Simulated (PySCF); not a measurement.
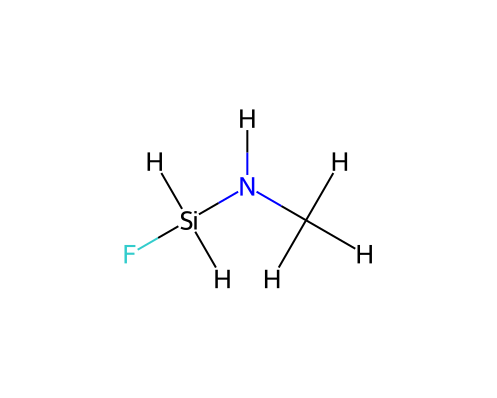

(Drawn from a calculation with PySCF.)

Q: Write the SMILES.

A: CN[SiH2]F

Q: Give the formula, hydrogens included.

A: CH6FNSi.

Q: An optimisation with PBE0-D3(BJ)/def2-SVP gave a structure of which point group?

A: C1. Other conformers may differ.

Time and hardware: the PBE0-D3(BJ)/def2-SVP geometry optimisation behind this (10 atoms in its input) took 56 s of wall time on one thread of Arm Neoverse V2, with a peak memory of 0.39 GiB. The host was shared, so the time is rough.
